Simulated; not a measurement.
## Electronic structure of ClGaH$_{2}$ (SMILES [Cl][GaH2]) in real space

```xyz
4

Cl   -1.6931    0.4095   -0.7847
Ga    0.2702   -0.0455    0.0984
H     0.4840   -1.3943   -0.1301
H     0.9945    0.9701    0.7961
```

Geometry: force field.

The calculation used isolated molecule in a Gaussian basis; Kohn-Sham density functional theory, functional r2SCANx+PBEsolc.

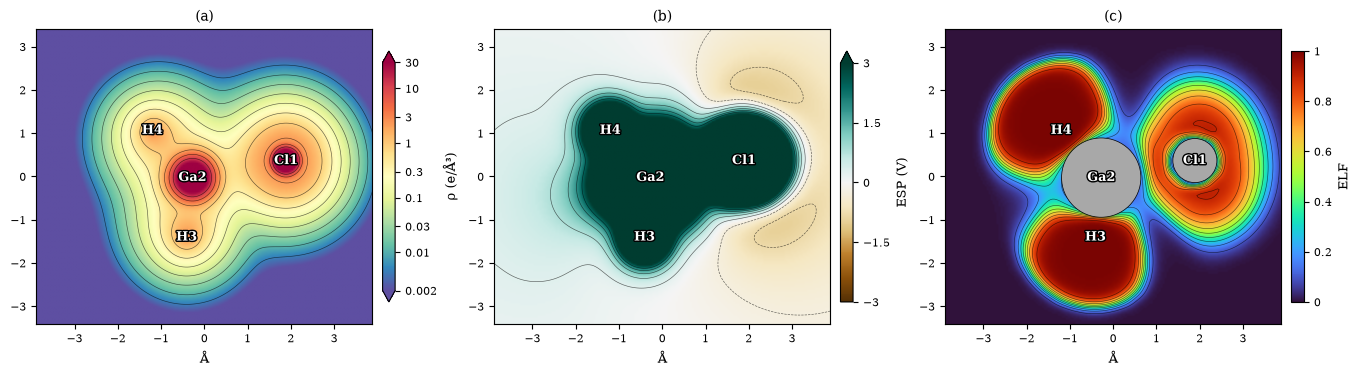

Figure 1. (a) electron density; (b) molecular electrostatic potential; (c) electron localisation function on the molecular plane. Grey discs cover the atomic cores in the ELF map.

Q: Interpret the plot.

A: The section cuts through Cl, Ga and H sites. Ga–Cl (2.20 Å): ρ at the midpoint is about 0.67 e/Å³; the ELF peaks at about 0.85 in the valence shell of Cl, 0.9 Å from its nucleus, and is about 0.60 at the midpoint. Ga–H (1.38 Å): ρ is about 1.7 e/Å³ halfway; the ELF climbs to about 1 towards the hydrogen. The ELF also peaks beside Cl1, away from the bonds: lone-pair regions. In this plane, outside the dense part of the molecule, the potential is most negative (−1.0 V) near Cl1.

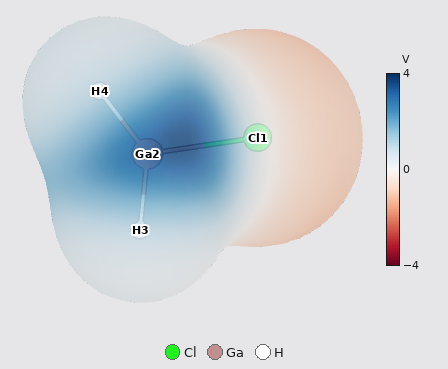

Figure 2. The electrostatic potential painted on the density surface at 0.002 e/bohr³, seen at a tilt; the colour scale runs from red (negative) to blue (positive).

Q: Where is the surface potential most negative and most positive?

A: The most negative region (about −0.9 V) lies over Cl1, the most positive (about +3.5 V) over Ga2.

Q: How polar is the molecule by this calculation?

A: Its dipole moment is 2.78 D.

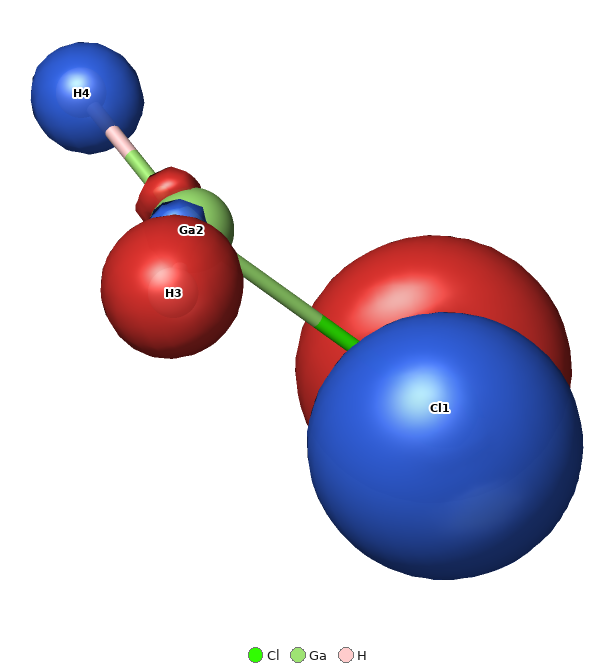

Figure 3. The HOMO at ±0.2 Å⁻³ᐟ² (red and blue are the two phases), seen at an oblique angle.

Q: Describe this orbital and give its energy.

A: It lies mainly on Cl1 (about 75 %), Ga2 (about 10 %) and H3 (about 5 %); it is symmetric in the molecular plane (an in-plane orbital: σ, lone-pair or in-plane π type); largely a lone pair of Cl1. Its energy is −8.09 eV.

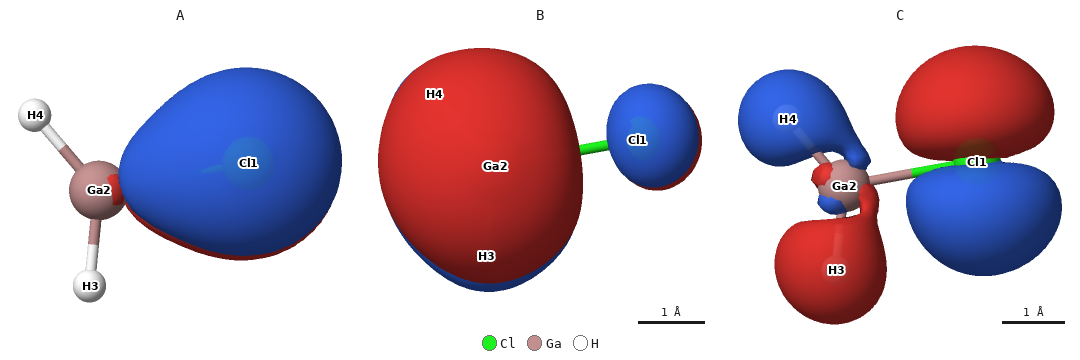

Figure 4. Three frontier orbitals at ±0.08 Å⁻³ᐟ² (red and blue are the two phases), in no order.

Q: Order the three orbitals by energy and name them.

A: A is the HOMO−1 (−8.64 eV). It lies mainly on Cl1 (about 90 %) and Ga2 (about 10 %); it changes sign across the molecular plane (π type). C is the HOMO (−8.09 eV). It lies mainly on Cl1 (about 75 %), Ga2 (about 10 %) and H3 (about 5 %); it is symmetric in the molecular plane (an in-plane orbital: σ, lone-pair or in-plane π type); largely a lone pair of Cl1. B is the LUMO (−2.03 eV). It lies mainly on Ga2 (about 80 %), Cl1 (about 10 %), H4 (about 5 %) and H3 (about 5 %); it changes sign across the molecular plane (π type).

Q: What is the HOMO–LUMO gap?

A: 6.06 eV between the orbital energies.

Timing: the run behind this (4 atoms in its input) took 1.3 s of wall time on one thread of AMD EPYC 9R45 (Zen 5). The command was `dft run run.yaml --threads 1 --pin off --max-ram 2610MiB --events-out events.jsonl --progress --plain --runs-dir runs`. The host was shared, so the time is rough. The program was a development build.
